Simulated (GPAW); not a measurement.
# BiB (honeycomb monolayer): changed settings of a GW run in GPAW

What do changed inputs do to GW on BiB (honeycomb monolayer)?

Calculated with GPAW 26.7.0; PBE and many-body steps on it, plane waves.

### 1. The starting structure

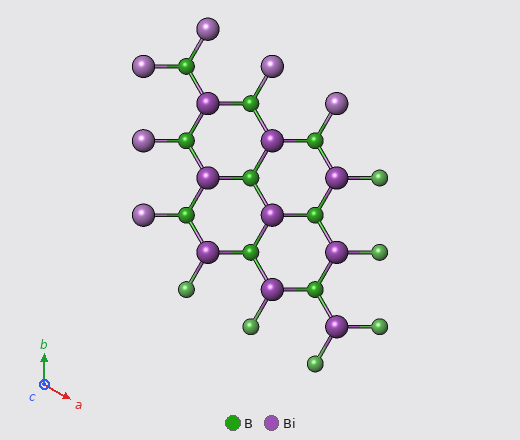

Start, viewed from above; boron green, bismuth purple. 3×3×1 cells are drawn. Some periodic images of atoms are drawn too.

The cell holds 2 atoms: 1 B and 1 Bi. Its edges and angles: a = 3.870 Å, b = 3.870 Å, c = 11.400 Å, α = 90.0°, β = 90.0°, γ = 120.0°. Vacuum lies along c.

Structure file:

```
B Bi
1.0
     3.87011    0.00000    0.00000
    -1.93505    3.35161    0.00000
     0.00000    0.00000   11.40000
B Bi
1 1
Direct
  0.33333 0.66667 0.47906
  0.66667 0.33333 0.52093
```

The structure was relaxed with PBE. The runs that relaxed it are not among those shown. Spin-orbit coupling is left out unless a step names it.

### 2. Base

This step: GPAW 26.7.0; G0W0 on PBE, plane waves, PAW.

Now the one-shot GW correction: screening in the RPA, then the self-energy of the levels asked for.

File run.py:

```python
import json
import numpy as np
from gpaw.mpi import world
from gpaw.response.g0w0 import G0W0

gw = G0W0('full.gpw',
    filename='gw',
    kpts=[0, 4],
    bands=(7, 11),
    ecut=24,
    nbands=39,
    truncation='2D',
    integrate_gamma='sphere',
    q0_correction=True,
    frequencies={'type': 'nonlinear', 'domega0': 0.15, 'omega2': 15.0},
    eta=0.1,
    nblocksmax=True)
gw.calculate()
res = {mode: {k: v for k, v in r.items() if k != 'sigma_eskwn'}
       for mode, r in gw.all_results.items()}

if world.rank == 0:
    with open('result.json', 'w') as f:
        json.dump(res, f, default=lambda x: x.tolist())
```

Launch:

```bash
mpirun -n 4 gpaw python run.py
```

Numbers of over 12 decimals in the logs are rounded to 6 here.

What it wrote:

```text
Using integrator: PointIntegrator
NonLinearFrequencyDescriptor(from 0.000 to 45.173 eV, 135 points)
Nonperiodic BCs:  [False False  True]
Using integrator: PointIntegrator
NonLinearFrequencyDescriptor(from 0.000 to 45.173 eV, 135 points)
Nonperiodic BCs:  [False False  True]
Applying analytical 2D correction to W:
    Evaluating Gamma point contribution to W on a 19x19x1 grid
  ___  _ _ _
 |   || | | |
 | | || | | |
 |__ ||_____|
 |___|

BZ k-points: Symmetries present (total): 6

  [... matrices ...]
36 k-points: 6 x 6 x 1 Monkhorst-Pack grid + [1/12,1/12,0.000000]
7 k-points in the irreducible part of the Brillouin zone
       k-points in crystal coordinates                weights
   0:     0.00000000    0.00000000    0.00000000          1/36
   1:     0.16666667    0.00000000    0.00000000          6/36
   2:     0.33333333   -0.16666667    0.00000000          6/36
   3:     0.33333333    0.00000000    0.00000000          6/36
   4:     0.33333333    0.33333333    0.00000000          2/36
   5:     0.50000000    0.33333333    0.00000000         12/36
   6:     0.50000000    0.50000000    0.00000000          3/36

Distributing spins, k-points and bands (1 x 2 x 4) over 1 process
Number of blocks: 4

Quasi particle states:
k-points (IBZ indices): [0, 4]
Band range: (7, 11)
  [... matrices ...]
Computational parameters:
Plane wave cut-off: 24 eV
Number of bands: 39
Coulomb cutoff: 2D
Broadening: 0.1 eV

fxc modes: GW
Kernel: RPA
Using full-frequency real axis integration
Summing all q:

Calculating screened Coulomb potential
2D Coulomb truncation
NonLinearFrequencyDescriptor(from 0.000 to 45.173 eV, 135 points)
Removing empty qpoint cache files...

Calculating chi0 body with:
    Ground state adapter containing:
    Number of spins: 1
    Number of kpoints: 36
    Number of irreducible kpoints: 7
    Number of completely occupied states: 9
    Number of partially occupied states: 9
    Occupied states memory: 5.537109375 M / cpu

    Linear response parametrization:
    q_c: [1.3877787807814457e-17, 1.3877787807814457e-17, 0.0]
    Number of frequency points: 135
    Planewave cutoff: 24.0
    Number of bands: 39
    Number of planewaves: 51
    Broadening (eta): 0.1
    comm.size: 4
    kncomm.size: 1
    blockcomm.size: 4

    Memory estimate of potentially large arrays:
        chi0_wGG: 1.339474 M / cpu
Integrating chi0 body.

Symmetries of q_c:
    Direct symmetries (Uq -> q): 6
    Indirect symmetries (TUq -> q): 6
In total 12 allowed symmetries.

  [... matrices ...]
7 groups of equivalent kpoints. 80.555556% reduction.

Integral kind: spectral function
Integrating chi0 head and wings.

Symmetries of q_c:
    Direct symmetries (Uq -> q): 6
    Indirect symmetries (TUq -> q): 6
In total 12 allowed symmetries.

  [... matrices ...]
7 groups of equivalent kpoints. 80.555556% reduction.

Integral kind: spectral function wings

Calculating chi0 body with:
    Ground state adapter containing:
    Number of spins: 1
    Number of kpoints: 36
    Number of irreducible kpoints: 7
    Number of completely occupied states: 9
    Number of partially occupied states: 9
[... the further q-points ...]

Results:
f:      Occupation numbers
eps:     KS-eigenvalues [eV]
vxc:     KS vxc [eV]
exx:     Exact exchange [eV]
sigma:   Self-energies [eV]
dsigma:  Self-energy derivatives
Z:       Renormalization factors
qp:      QP-energies [eV]

k-point 0 (0): (0.000, 0.000, 0.000)                GW
band       f     eps     vxc     exx   sigma  dsigma       Z      qp
                                                                   GW
   7   1.000  -1.921 -14.379 -15.678   1.863  -0.541   0.649  -1.555
   8   1.000  -1.920 -14.379 -15.678   1.863  -0.541   0.649  -1.555
   9   0.000  -0.525 -15.079 -11.001  -2.323  -0.586   0.631   0.581
  10   0.000   1.294  -5.920  -2.895  -2.694  -0.564   0.639   1.506

k-point 1 (4): (0.333, 0.333, 0.000)                GW
band       f     eps     vxc     exx   sigma  dsigma       Z      qp
                                                                   GW
   7   1.000  -5.735 -12.041 -15.167   3.275  -0.841   0.543  -5.654
   8   1.000  -1.442 -11.930 -12.597   0.957  -0.550   0.645  -1.255
   9   0.000  -0.953 -10.719  -7.513  -2.133  -0.644   0.608  -0.301
  10   0.000   3.555 -13.325  -7.403  -3.848  -0.458   0.686   4.978
```

The job ended after 27 s (4 MPI ranks of Arm Neoverse V1, shared host; peak memory 1.7 GiB; 1.8 min of CPU time).

Numbers from this step:

| Quantity | Value |
| --- | --- |
| G0W0 gap on the points computed | 0.9542 eV |
| least direct G0W0 gap on the computed points | 0.9542 eV |
| Z at the valence top | 0.6450 |
| Z at the conduction bottom | 0.6085 |
| starting gap on the mesh | 0.4888 eV |
| k of the valence top | 0.3333, 0.3333, 0 |
| k of the conduction bottom | 0.3333, 0.3333, 0 |

The gap on the mesh goes from 0.49 eV to 0.95 eV, a correction of +0.47 eV.

### 3. Unknown treatment of q = 0

Changes to run.py since step 2:

```diff
@@ -9,6 +9,6 @@
     bands=(7, 11),
-    ecut=24,
-    nbands=39,
+    ecut=32,
+    nbands=60,
     truncation='2D',
-    integrate_gamma='sphere',
+    integrate_gamma='analytic',
     q0_correction=True,
```

Launch:

```bash
mpirun -n 4 gpaw python run.py
```

What it wrote:

```text

--- the script ended with ---
KeyError: 'analytic'
```

Elapsed: 12 s, on 4 MPI ranks; peak memory 0.48 GiB.

The run stopped with an error after 12 s.

The fault put into this input: unknown treatment of q = 0.

### 4. The runs together

Times are wall times on 4 MPI ranks of Arm Neoverse V1, shared host, good to a factor of about two.

```csv
run,mesh,bands,screening cutoff (eV),DFT gap (eV),gap on the mesh (eV),direct (eV),time
base,6×6×1,39,24,0.489,0.954,0.954,27 s
```

### 5. What came out

| Item | Value |
| --- | --- |
| base | 0.954 eV |
| known limits | not at the basis limit; model gap, bands may invert with spin-orbit coupling; no spin-orbit coupling |

Bands and cutoff are finite, so the gap is not at the basis limit. The miss can reach some tenths of an eV and take either sign; the mesh is an error of its own. These stock PAW sets were not made for GW. In the G0W0 run levels were corrected at 2 k points alone, so a gap called «on the mesh» is the least over those, and an edge elsewhere would be missed. Mesh or cutoff lie under what a gap needs, so these runs test behaviour and cost; their gaps are not to be quoted. Where an edge is built on 6p states of lead, bismuth or thallium, scalar-relativistic gaps usually stand too wide, by a few tenths to over one eV. With atoms this heavy and so narrow a gap, spin-orbit coupling can invert the bands. These scalar-relativistic gaps are then model values, not to be set against experiment, and a spin-orbit change taken from DFT can't simply be added.

[Paths, hosts, dates, memory and timing lines, banners, echoed tables and standing remarks are left out of the program output.]

[Logs are printed without paths, hosts, clocks, repeated set-up lines and the standing remarks that a program may print on its own settings, such as how far it seeks lower states.]

[Runs of the session that timed out or met a known fault of the program may be left out.]

[Hosts, paths, dates, database ids (printed as entryN), source tags and the programs' standing remarks are cut or masked in the printed files.]
